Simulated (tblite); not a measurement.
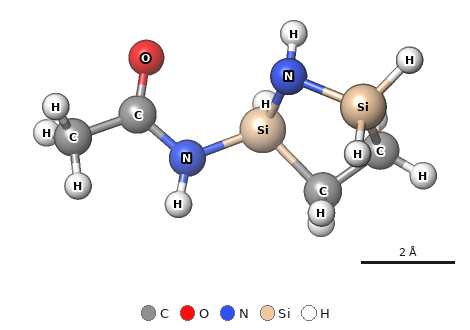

Figure 1. The starting structure (ball-and-stick view, seen at a tilt).

**Geometry relaxation, with input and output: C4H12N2OSi2 (part 1 of 4)**

The run: geometry relaxation of C4H12N2OSi2. Method and program: GFN2-xTB geometry optimisation, gas phase (tblite 0.8.0).

It belongs to a series of runs on one base structure; here: H on Si replaced by NHCOCH3.

## The program's output
```
step      E/eV     max force
  0    -764.15468    4.644
  1    -764.53304    4.022
  2    -764.78705    0.921
  3    -764.91378    0.660
  4    -764.96931    0.770
  5    -765.02822    0.553
  6    -765.07333    0.503
  7    -765.12063    0.493
  8    -765.16267    0.582
  9    -765.20723    0.583
 10    -765.25253    0.445
 11    -765.29157    0.444
 12    -765.32424    0.365
 13    -765.35460    0.449
 14    -765.38267    0.371
 15    -765.39354    1.076
 16    -765.41966    0.328
 17    -765.43267    0.298
 18    -765.46029    0.367
 19    -765.47111    0.336
 20    -765.48730    0.239
 21    -765.49670    0.371
 22    -765.50497    0.221
 23    -765.51473    0.263
 24    -765.52329    0.212
 25    -765.52965    0.185
 26    -765.53497    0.160
 27    -765.53885    0.170
 28    -765.54178    0.132
 29    -765.54463    0.111
 30    -765.54758    0.112
 31    -765.55017    0.097
 32    -765.55224    0.087
 33    -765.55425    0.103
 34    -765.55679    0.129
 35    -765.56008    0.118
 36    -765.56375    0.156
 37    -765.56678    0.128
 38    -765.56895    0.097
 39    -765.57088    0.081
 40    -765.57265    0.090
 41    -765.57413    0.094
 42    -765.57539    0.065
 43    -765.57646    0.062
 44    -765.57732    0.065
 45    -765.57799    0.060
 46    -765.57854    0.049
 47    -765.57909    0.048
 48    -765.57969    0.059
 49    -765.58025    0.068
 50    -765.58071    0.068
 51    -765.58113    0.061
 52    -765.58161    0.073
 53    -765.58220    0.058
 54    -765.58281    0.062
 55    -765.58321    0.059
 56    -765.58357    0.048
 57    -765.58395    0.050
 58    -765.58442    0.050
 59    -765.58487    0.057
 60    -765.58522    0.044
 61    -765.58549    0.037
 62    -765.58578    0.046
 63    -765.58614    0.053
 64    -765.58653    0.056
 65    -765.58687    0.049
 66    -765.58714    0.048
 67    -765.58739    0.041
 68    -765.58765    0.042
 69    -765.58784    0.035
 70    -765.58797    0.020
 71    -765.58805    0.023
 72    -765.58813    0.023
 73    -765.58820    0.013
 74    -765.58824    0.013
 75    -765.58827    0.012
 76    -765.58830    0.018
 77    -765.58835    0.019
 78    -765.58840    0.016
 79    -765.58845    0.016
 80    -765.58850    0.017
 81    -765.58856    0.018
 82    -765.58861    0.015
 83    -765.58865    0.012
 84    -765.58867    0.014
 85    -765.58870    0.015
 86    -765.58875    0.017
 87    -765.58883    0.022
 88    -765.58891    0.022
 89    -765.58900    0.018
 90    -765.58908    0.024
 91    -765.58921    0.033
 92    -765.58941    0.040
 93    -765.58971    0.062
 94    -765.59008    0.066
 95    -765.59049    0.059
 96    -765.59089    0.046
 97    -765.59125    0.074
 98    -765.59109    0.139
 99    -765.59191    0.107
100    -765.59225    0.040
101    -765.59265    0.039
102    -765.59319    0.074
103    -765.59354    0.046
104    -765.59383    0.043
105    -765.59416    0.074
106    -765.59454    0.048
107    -765.59496    0.048
108    -765.59552    0.046
109    -765.59567    0.035
110    -765.59588    0.042
111    -765.59637    0.051
112    -765.59660    0.051
113    -765.59681    0.055
114    -765.59702    0.037
115    -765.59720    0.035
116    -765.59758    0.043
117    -765.59785    0.045
118    -765.59816    0.046
119    -765.59841    0.036
120    -765.59862    0.034
121    -765.59875    0.029
122    -765.59884    0.030
123    -765.59896    0.026
124    -765.59915    0.026
125    -765.59931    0.032
126    -765.59953    0.036
127    -765.59972    0.030
128    -765.59995    0.029
129    -765.60016    0.031
130    -765.60029    0.030
131    -765.60038    0.023
132    -765.60045    0.018
133    -765.60059    0.026
134    -765.60069    0.025
135    -765.60080    0.024
136    -765.60085    0.012
137    -765.60087    0.009
```

## Trajectory as extended XYZ (Å, eV, eV/Å), 39 of the 138 frames kept, from step=0 to step=137
```
21
Properties=species:S:1:pos:R:3:forces:R:3 step=0 energy=-764.15468
C     3.8846   -0.0381   -0.0428   -1.2610   0.4210   0.4200
C     2.4548   -0.5145   -0.2171   -2.1990  -2.1670  -0.1730
O     2.2084   -1.7657   -0.2733    0.1370   4.6420   0.0180
N     1.4083    0.4724   -0.2936    1.6210  -1.3060   0.1910
Si   -0.2589   -0.1195   -0.4729    1.4260  -0.8940   0.6870
C    -1.5114    1.2679   -0.5679   -0.0340   0.0600   0.1580
C    -2.7872    0.4428   -0.4044    0.5700  -0.2010   0.4210
Si   -2.4038   -0.2463    1.3192    0.1470  -0.9160   0.0120
N    -0.8215   -1.0347    0.9752   -1.0090   0.5970  -1.3250
H     4.2580   -0.5807    0.8523    0.0960   0.5670  -0.7640
H     3.8219    1.0593    0.0999    0.6030  -0.6830   0.0170
H     4.4168   -0.3055   -0.9546    0.1910   0.0750   0.3340
H     1.6476    1.4940   -0.2147   -0.1560  -1.7570  -0.1080
H    -0.3955   -0.8925   -1.7201    0.2190   0.0150   0.1330
H    -1.4292    1.8894    0.3377    0.1490   0.4440  -0.9120
H    -1.4757    1.8155   -1.5101   -0.0930   0.2940   0.3330
H    -2.7071   -0.3770   -1.1359   -0.9050   0.4980   0.1230
H    -3.6999    1.0252   -0.4362   -0.0800  -0.0690  -0.5180
H    -3.4335   -1.1659    1.7797    0.0900  -0.1460   0.1330
H    -2.2053    0.9156    2.1722    0.0530  -0.0640   0.3120
H    -0.9802   -2.0153    0.7070    0.4360   0.5890   0.5080
21
Properties=species:S:1:pos:R:3:forces:R:3 step=4 energy=-764.96931
C     3.8276   -0.0257   -0.0423    0.2450   0.1960   0.0830
C     2.4225   -0.4949   -0.2114   -0.3140  -0.6980  -0.0800
O     2.1495   -1.6771   -0.2861   -0.2400   0.0100  -0.0530
N     1.4367    0.4156   -0.2830   -0.0290   0.1390   0.1260
Si   -0.1909   -0.1530   -0.4551   -0.4880  -0.0200  -0.3400
C    -1.4829    1.2477   -0.5670    0.0990   0.0410  -0.0290
C    -2.7694    0.4441   -0.3774    0.0440   0.0930  -0.0680
Si   -2.4122   -0.2793    1.3273   -0.2740   0.1190   0.0020
N    -0.8767   -0.9995    0.8966   -0.0990  -0.0440   0.0090
H     4.2626   -0.5432    0.8074    0.0510   0.0140   0.0800
H     3.8639    1.0422    0.1073    0.1460   0.2700   0.0640
H     4.4128   -0.2950   -0.9153    0.0160  -0.0200  -0.1210
H     1.6519    1.3884   -0.2197    0.1700   0.3370   0.0390
H    -0.3694   -0.8924   -1.7068    0.2970  -0.1050  -0.0580
H    -1.4135    1.9345    0.2779    0.2160   0.2100  -0.2620
H    -1.4823    1.8329   -1.4865    0.0220  -0.0760   0.0100
H    -2.7758   -0.3453   -1.1307   -0.3130   0.0620   0.0290
H    -3.6893    1.0163   -0.4714    0.0950   0.1940  -0.0900
H    -3.4309   -1.1902    1.7959   -0.0100  -0.3050   0.1660
H    -2.2017    0.8922    2.1922    0.0230  -0.2740   0.1840
H    -0.9416   -1.9921    0.7475    0.3430  -0.1440   0.3090
21
Properties=species:S:1:pos:R:3:forces:R:3 step=7 energy=-765.12063
C     3.8238   -0.0083   -0.0403   -0.1910  -0.2430   0.0050
C     2.3955   -0.5213   -0.2124   -0.1090   0.4420   0.0470
O     2.0786   -1.6884   -0.3033    0.2790  -0.0180   0.0150
N     1.4225    0.4141   -0.2609    0.1050   0.1130   0.0540
Si   -0.2125   -0.1635   -0.4865    0.1470  -0.0110   0.1770
C    -1.4628    1.2458   -0.5756   -0.3240   0.1660  -0.1080
C    -2.7660    0.4655   -0.3750   -0.2220   0.1270  -0.0420
Si   -2.4564   -0.2838    1.3291    0.0360  -0.2260  -0.1210
N    -0.9192   -0.9944    0.8612   -0.0690  -0.1410  -0.0010
H     4.2731   -0.5239    0.8031   -0.0110  -0.0270   0.1270
H     3.9001    1.0713    0.1191   -0.2190  -0.2820  -0.0900
H     4.4093   -0.2896   -0.9119   -0.0460   0.0410  -0.1170
H     1.6809    1.3847   -0.2155   -0.0250   0.0500   0.0400
H    -0.3106   -0.9153   -1.7209    0.1610  -0.1850  -0.2850
H    -1.3706    1.9872    0.2170    0.1360  -0.0700   0.1130
H    -1.4808    1.8292   -1.4853    0.0520  -0.0810  -0.4460
H    -2.8511   -0.3231   -1.1250    0.1150  -0.0030   0.0170
H    -3.6686    1.0491   -0.4988   -0.0880   0.4730   0.1070
H    -3.4286   -1.2480    1.8280    0.0940  -0.0780  -0.0020
H    -2.1971    0.8387    2.2337   -0.0360  -0.1200   0.1960
H    -0.8682   -1.9999    0.8194    0.2150   0.0700   0.3140
21
Properties=species:S:1:pos:R:3:forces:R:3 step=11 energy=-765.29157
C     3.8001   -0.0312   -0.0375    0.1530   0.0980  -0.0130
C     2.3647   -0.5011   -0.2023    0.2080  -0.1340   0.0250
O     2.0597   -1.6735   -0.3150   -0.0090   0.1460   0.0720
N     1.4065    0.4413   -0.2266   -0.1210  -0.0770  -0.0410
Si   -0.2242   -0.1794   -0.5106    0.0230  -0.0080  -0.2170
C    -1.4811    1.2626   -0.6173    0.3070  -0.3060  -0.0980
C    -2.8094    0.5246   -0.3747    0.1420   0.1190   0.1220
Si   -2.4973   -0.3196    1.3109    0.1280   0.1450   0.0170
N    -0.9708   -1.0199    0.8112    0.0960   0.0040  -0.2250
H     4.2723   -0.5141    0.8191   -0.1540  -0.1440  -0.1250
H     3.8819    1.0418    0.1117   -0.1910   0.0910  -0.0020
H     4.3832   -0.2801   -0.9268   -0.1500  -0.1440   0.0820
H     1.7035    1.4027   -0.1984   -0.1960   0.0330   0.0540
H    -0.2032   -0.9645   -1.7727    0.0380   0.2350   0.3330
H    -1.3007    2.0196    0.1604   -0.1650  -0.2480  -0.2160
H    -1.4715    1.7951   -1.5741   -0.0730  -0.1960   0.1100
H    -2.9121   -0.2826   -1.1128   -0.0440   0.3320   0.0330
H    -3.6656    1.1907   -0.4979    0.0330  -0.0630   0.2100
H    -3.4033   -1.3323    1.8585    0.0750   0.0430  -0.1820
H    -2.2075    0.7334    2.3162   -0.1360  -0.2050  -0.0820
H    -0.7340   -1.9872    0.9783    0.0350   0.2780   0.1430
21
Properties=species:S:1:pos:R:3:forces:R:3 step=14 energy=-765.38267
C     3.7958   -0.0333   -0.0365   -0.1160   0.1270   0.0310
C     2.3697   -0.4850   -0.1928   -0.2800  -0.1470  -0.0490
O     2.0587   -1.6527   -0.3087   -0.0870  -0.2860   0.0480
N     1.3964    0.4454   -0.2159    0.1740   0.0250  -0.0020
Si   -0.2130   -0.1897   -0.5371    0.0340   0.0330   0.2000
C    -1.4610    1.2341   -0.6521   -0.1620   0.0840   0.0420
C    -2.8128    0.5672   -0.3567    0.1740  -0.1290  -0.0210
Si   -2.4917   -0.3284    1.2983    0.0590  -0.0900  -0.1100
N    -0.9847   -1.0347    0.7554   -0.1000   0.1390   0.0290
H     4.2504   -0.5323    0.8119    0.0220  -0.1050   0.0490
H     3.8411    1.0341    0.1057    0.1040   0.3320   0.0710
H     4.3517   -0.2968   -0.9275    0.0890  -0.1100  -0.1250
H     1.6785    1.4088   -0.1815   -0.1620   0.1460   0.0540
H    -0.1462   -0.9603   -1.7614    0.0270  -0.1280  -0.2520
H    -1.2878    1.9962    0.1084    0.1110   0.0530  -0.0460
H    -1.4763    1.7487   -1.6135   -0.0020  -0.1080  -0.0160
H    -2.9444   -0.2161   -1.1039   -0.2220   0.0420  -0.1010
H    -3.6591    1.2570   -0.4595    0.2390  -0.1040   0.2640
H    -3.3771   -1.3628    1.8403    0.0270   0.0210  -0.2280
H    -2.2331    0.6581    2.3493   -0.0200   0.1040   0.1180
H    -0.6642   -1.9310    1.0774    0.0920   0.1000   0.0440
21
Properties=species:S:1:pos:R:3:forces:R:3 step=18 energy=-765.46029
C     3.7710   -0.0253   -0.0366    0.1180  -0.0320  -0.0090
C     2.3451   -0.4911   -0.1862    0.0710  -0.0180   0.0390
O     2.0290   -1.6623   -0.2938   -0.0230   0.1960   0.0770
N     1.3912    0.4532   -0.2029   -0.2100  -0.0220  -0.0290
Si   -0.2005   -0.2046   -0.5515   -0.1550  -0.0750  -0.2610
C    -1.4550    1.2209   -0.6851    0.1900  -0.0790  -0.0550
C    -2.8024    0.5857   -0.3433   -0.0020  -0.0180  -0.0290
Si   -2.4870   -0.3481    1.2837    0.0450   0.1070   0.1240
N    -1.0037   -1.0546    0.7150    0.2990  -0.1000   0.1880
H     4.2291   -0.5483    0.8028   -0.0240   0.0920  -0.0120
H     3.8285    1.0555    0.1101    0.0540  -0.2270  -0.0260
H     4.3243   -0.3162   -0.9311   -0.0320   0.1040   0.0540
H     1.6360    1.4287   -0.1521    0.0170  -0.0840   0.0350
H    -0.0713   -0.9805   -1.7936   -0.0760   0.0890   0.1180
H    -1.2384    2.0067    0.0424   -0.0010   0.0140  -0.1030
H    -1.4810    1.6855   -1.6718   -0.0150  -0.0220   0.0530
H    -3.0346   -0.1470   -1.1183   -0.0570  -0.0020   0.0010
H    -3.6062    1.3234   -0.3687    0.0280  -0.0200   0.2240
H    -3.3512   -1.4086    1.7820   -0.1360  -0.0970  -0.1640
H    -2.2632    0.5859    2.4083   -0.0330   0.0200  -0.0960
H    -0.5686   -1.8325    1.1903   -0.0590   0.1750  -0.1300
21
Properties=species:S:1:pos:R:3:forces:R:3 step=22 energy=-765.50497
C     3.7605   -0.0298   -0.0375   -0.0380  -0.0180   0.0360
C     2.3315   -0.4807   -0.1734   -0.0730   0.0590   0.0260
O     2.0108   -1.6503   -0.2625   -0.0530  -0.0810   0.0020
N     1.3662    0.4528   -0.2043    0.0800   0.0100  -0.0160
Si   -0.2051   -0.2270   -0.5871    0.0630  -0.0060   0.1410
C    -1.4369    1.1997   -0.7162   -0.1720   0.0060  -0.0440
C    -2.7885    0.5876   -0.3338   -0.0110   0.0900   0.1280
Si   -2.4647   -0.3572    1.2856   -0.0430  -0.1580  -0.0940
N    -0.9746   -1.0491    0.7169    0.0580   0.1270   0.1480
H     4.2112   -0.5512    0.7998    0.0800  -0.0270   0.0970
H     3.8293    1.0407    0.1097    0.0500   0.1070   0.0150
H     4.3048   -0.3159   -0.9322    0.0360   0.0010  -0.0800
H     1.5942    1.4285   -0.1224    0.0470   0.0020  -0.0110
H    -0.0439   -0.9862   -1.8126   -0.0800  -0.1250  -0.1500
H    -1.2046    2.0084   -0.0170    0.0070  -0.0690  -0.1090
H    -1.4871    1.6347   -1.7114   -0.0090   0.0660  -0.0520
H    -3.1060   -0.0959   -1.1291    0.0340   0.0990   0.1950
H    -3.5554    1.3572   -0.2415   -0.0290   0.0070  -0.0400
H    -3.3572   -1.4451    1.6846   -0.0450   0.0150  -0.1010
H    -2.2934    0.5557    2.4312   -0.0050   0.0130  -0.0580
H    -0.4998   -1.7507    1.2529    0.1020  -0.1220  -0.0340
21
Properties=species:S:1:pos:R:3:forces:R:3 step=25 energy=-765.52965
C     3.7609   -0.0351   -0.0323   -0.0080   0.0610   0.0200
C     2.3212   -0.4760   -0.1636    0.1130  -0.0860  -0.0080
O     1.9963   -1.6470   -0.2473   -0.0210  -0.0140   0.0030
N     1.3582    0.4553   -0.2099    0.1240   0.0070  -0.0360
Si   -0.2096   -0.2382   -0.5968    0.1050   0.0040   0.0330
C    -1.4447    1.1901   -0.7351    0.0670   0.0160  -0.0100
C    -2.7859    0.5993   -0.3138   -0.0720   0.0000   0.0380
Si   -2.4621   -0.3756    1.2814    0.0320  -0.0070   0.0560
N    -0.9408   -1.0248    0.7513    0.0800  -0.0090   0.0600
H     4.2180   -0.5499    0.8138   -0.0160   0.0110  -0.1360
H     3.8423    1.0389    0.1107   -0.0200   0.0180   0.0280
H     4.3029   -0.3085   -0.9409   -0.0890  -0.0480   0.1550
H     1.5920    1.4273   -0.1136    0.0060   0.0650  -0.0380
H    -0.0570   -1.0023   -1.8337   -0.0820  -0.0210   0.0590
H    -1.1920    2.0017   -0.0548    0.0630   0.0530   0.0580
H    -1.4922    1.6291   -1.7289   -0.0940  -0.0350  -0.0880
H    -3.1262   -0.0709   -1.1032   -0.0740  -0.0240   0.0350
H    -3.5457    1.3690   -0.1943   -0.0560   0.0870  -0.0500
H    -3.3777   -1.4608    1.6278   -0.0160   0.0030  -0.0580
H    -2.3048    0.5524    2.4213   -0.0360  -0.0880  -0.0440
H    -0.4620   -1.7475    1.2613   -0.0070   0.0070  -0.0750
21
Properties=species:S:1:pos:R:3:forces:R:3 step=29 energy=-765.54463
C     3.7571   -0.0300   -0.0243    0.0040  -0.0390   0.0130
C     2.3261   -0.4788   -0.1571   -0.0680   0.0820   0.0040
O     1.9877   -1.6467   -0.2346    0.0600   0.0120   0.0030
N     1.3710    0.4595   -0.2216   -0.0560   0.0130  -0.0540
Si   -0.1967   -0.2415   -0.5992   -0.0590   0.0610   0.0290
C    -1.4419    1.1836   -0.7499   -0.0530   0.0180   0.0360
C    -2.7885    0.6130   -0.2971    0.0390  -0.0080  -0.0200
Si   -2.4521   -0.3901    1.2793   -0.0050   0.0020  -0.0650
N    -0.9081   -1.0061    0.7734   -0.0240   0.0550  -0.0280
H     4.2205   -0.5535    0.8053    0.0540  -0.0190   0.0850
H     3.8402    1.0437    0.1172   -0.0250  -0.0130   0.0220
H     4.2877   -0.3169   -0.9279    0.0490  -0.0050  -0.0670
H     1.5878    1.4356   -0.1138    0.0660  -0.0230  -0.0580
H    -0.0746   -1.0160   -1.8329   -0.0310  -0.0230   0.0620
H    -1.1711    2.0015   -0.0799    0.0140   0.0230  -0.0400
H    -1.5136    1.6068   -1.7532   -0.0200  -0.0590   0.0530
H    -3.1603   -0.0491   -1.0795   -0.0410  -0.0100   0.0000
H    -3.5394    1.3947   -0.1628    0.0770   0.0040  -0.0300
H    -3.3895   -1.4738    1.5724    0.0290  -0.0090  -0.0310
H    -2.3226    0.5281    2.4185   -0.0100  -0.0330   0.1050
H    -0.4286   -1.7376    1.2671   -0.0030  -0.0280  -0.0210
```

The GFN2-xTB geometry optimisation behind this (21 atoms in its input) needed 1.4 s on one thread of Arm Neoverse V1, with a peak memory of 0.18 GiB. The host was shared with other jobs.
